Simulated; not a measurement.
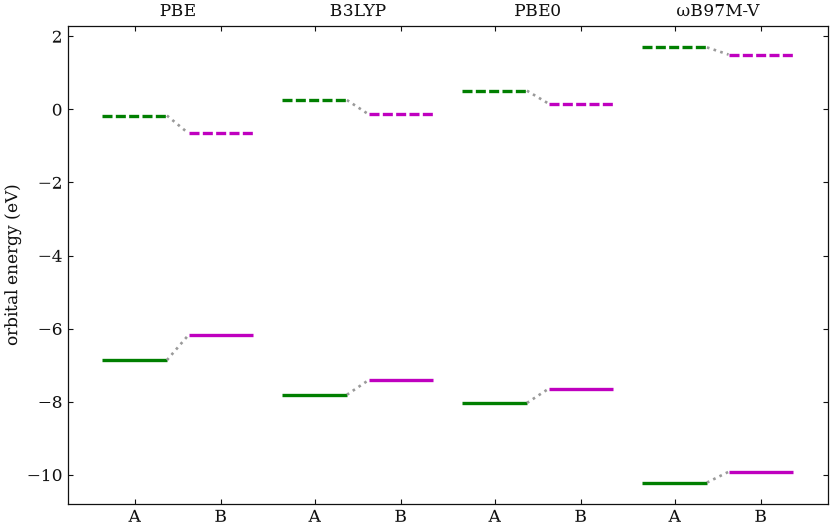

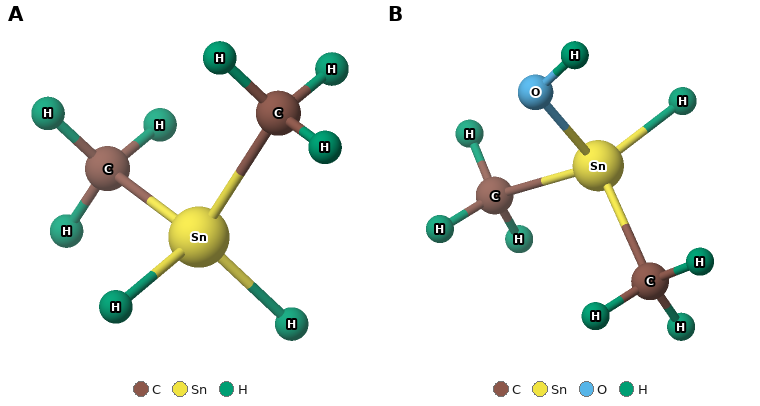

One change: A, C₂H₈Sn (SMILES [CH3][SnH2][CH3]), becomes B, C₂H₈OSn (SMILES [CH3][SnH]([CH3])[OH]). H on Sn is replaced by OH. HOMO (solid) and LUMO (dashed) computed in def2-TZVPP at PBE0-D4/def2-TZVP geometries, both minima by their frequencies, gas phase. Empty levels above zero depend strongly on the basis.

Q: What does the change do to HOMO and LUMO?

A: PBE: the HOMO rises by 0.69 eV, the LUMO falls by 0.49 eV, and the separation goes from 6.69 to 5.52 eV. B3LYP: the HOMO rises by 0.40 eV, the LUMO falls by 0.39 eV, and the separation goes from 8.07 to 7.28 eV. PBE0: the HOMO rises by 0.39 eV, the LUMO falls by 0.35 eV, and the separation goes from 8.55 to 7.80 eV. ωB97M-V: the HOMO rises by 0.29 eV, the LUMO falls by 0.20 eV, and the separation goes from 11.91 to 11.42 eV.

Q: Do the functionals agree on the effect?

A: They agree on the direction for both levels; the HOMO shift lies between 0.29 and 0.69 eV and the LUMO shift between −0.49 and −0.20 eV, while the separations themselves differ by up to 5.9 eV between functionals.

Caveats: core potentials past krypton; spin-orbit coupling is left out, and with Sn it can shift these values.
